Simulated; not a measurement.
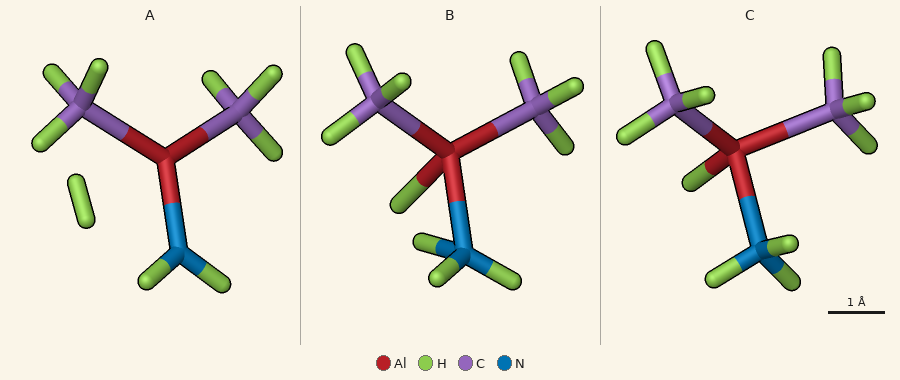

Three geometries of C₂H₁₀AlN: a saddle point and the two minima that it joins, in shuffled order. A stick model, seen at a tilt. Sticks join atoms that are closer than about 1.2 times the sum of their covalent radii (a little more with hydrogen).

Stationary points at PBE0-D4/def2-TZVP, single-point energies with CCSD(T)/CBS, B97M-V, B3LYP-D4 (def2-TZVPP where no basis is named). The energies are electronic, without zero-point or thermal terms, and both ends are the minima reached downhill from the saddle, with any fragments still in contact. CCSD(T)/CBS stands for a frozen-core estimate: MP2 correlation extrapolated from def2-TZVPP and def2-QZVPP, CCSD(T) minus MP2 from the smaller set.

**Which frame is the transition state, what reaction does it lead through, and what barrier is to be expected?**

Frame B is the saddle point. Counted by bonded pieces, C holds C₂H₁₀AlN and A holds C₂H₈AlN + H₂. From C over the saddle to A, a bond forms: H–H (2.98 → 1.01 → 0.75 Å). Bonds break: Al–H (1.61 → 1.83 → 2.84 Å), H–N (1.01 → 1.39 → 3.05 Å). Bonds that stay but change much: Al–N (2.07 → 1.91 → 1.78 Å). The saddle has one imaginary mode, 1223i cm⁻¹. With CCSD(T)/CBS the barrier is 122.4 kJ/mol from C and 95.7 kJ/mol from A, and A lies 26.7 kJ/mol above C.

```
      level  barrier from C (kJ/mol)  barrier from A (kJ/mol)  A less C (kJ/mol)
CCSD(T)/CBS                    122.4                     95.7               26.7
     B97M-V                    119.3                     78.1               41.2
   B3LYP-D4                    113.0                     88.6               24.4
```

Against CCSD(T)/CBS, B97M-V comes closest on the barrier from C (−3.2 kJ/mol) and B3LYP-D4 misses most (−9.4 kJ/mol).

Wall times with 14 atoms in the input, where recorded: B3LYP-D4/def2-TZVPP (3 runs), 2.6 s each; B97M-V/def2-TZVPP (3 runs), 8.5 to 9.5 s each; PBE0-D4/def2-TZVP vibrational analysis (3 runs), 2.6 to 2.8 min each. They ran on 4 threads of Arm Neoverse V1. Launch command: `dft run in.yaml --threads 4 --pin off --events-out ev --progress --plain --max-ram 9574MiB`. Each time covers all that its run computed. The hosts were shared with other jobs. The program was a development build.
